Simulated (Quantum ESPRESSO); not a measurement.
## GaAs, zinc blende: band edges under a change of volume

How fast do the gaps move when the cell is scaled evenly?

Calculated with Quantum ESPRESSO 7.5, PBEsol, GBRV 1.5 ultrasoft potentials, cutoff 680 eV, Fermi–Dirac smearing 0.02 eV, k-mesh 9×9×9, no spin polarisation, no spin-orbit coupling.

Reference cell, relaxed at zero pressure with PBEsol (F-43m): a = 4.0043 Å, b = 4.0043 Å, c = 4.0043 Å, α = 60.00°, β = 60.00°, γ = 60.00°.

```
atom       x       y       z
  As  0.7500  0.7500  0.7500
  Ga  0.0000  0.0000  0.0000
```

At 106 (volume as a share of the relaxed volume) the gap closes or falls to 0.1 eV or less at this level, and those rows are left out.

Levels are read on the k-mesh and along lines from Γ to X = (0.5, 0, 0.5), L = (0.5, 0.5, 0.5), K = (0.375, 0.375, 0.75) and W = (0.5, 0.25, 0.75) in the reciprocal basis of this cell (the letters only name these points), and count from the highest filled level.

| ln(V/V0) | gap (eV) | direct gap at Γ (eV) | lowest empty at L (eV) |
| --- | --- | --- | --- |
| −0.0619 | 0.884 | 0.884 | 1.089 |
| −0.0408 | 0.722 | 0.722 | 1.028 |
| 0.0000 | 0.415 | 0.415 | 0.914 |
| 0.0198 | 0.269 | 0.269 | 0.861 |
| 0.0392 | 0.128 | 0.128 | 0.809 |

**Question.** Fit the direct gap at Γ and give it at ln(V/V0) = −0.0202, a row left out above.

A straight line through the 5 rows: the means are −0.00874 for ln(V/V0) and 0.4836 for the level, Σ(Δx)² = 0.007043 and ΣΔxΔy = −0.0527, so the slope is −0.0527/0.007043 = −7.4826 and the intercept 0.4836 − (−7.4826)(−0.00874) = 0.4182.

The slope is the volume deformation potential of this gap, −7.48 eV, as a mean over the range. The line gives 0.569 eV. The run itself gives 0.566 eV, so the estimate misses by 0.003 eV; the fitted rows themselves lie up to 0.003 eV off the law.

The gap is direct at Γ in every row. Semilocal functionals give gaps that are too small, and the error differs from valley to valley, so the order of close valleys can be wrong too. Spin-orbit coupling, left out here, splits the valence top by 0.1 eV or more with such elements and lowers the gap.

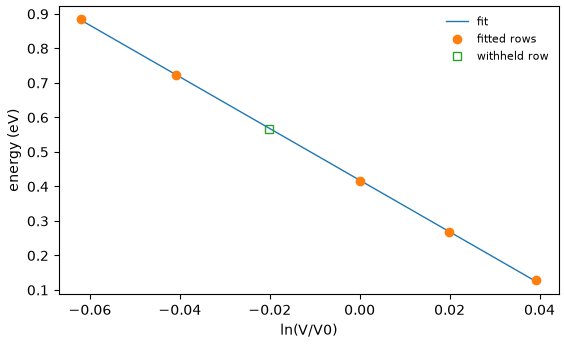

The fitted law, the rows behind it and the withheld row.

Measured cost of this study's runs, whether or not they are used above (Quantum ESPRESSO's pw.x, PBEsol, GaAs, 2 atoms, k-mesh 9×9×9, cutoff 680.3 eV), all on 4 MPI ranks of Arm Neoverse V1, shared host:

| run | runs | wall time |
| --- | --- | --- |
| cell relaxation | 1 | 23 s |
| relaxation of atoms, bands at fixed density and linear response | 4 | 82 to 84 s each |
| relaxation of atoms and bands at fixed density | 2 | 14 to 15 s each |

[Logs are printed without paths, hosts, clocks, repeated set-up lines and the standing remarks that a program may print on its own settings, such as how far it seeks lower states.]
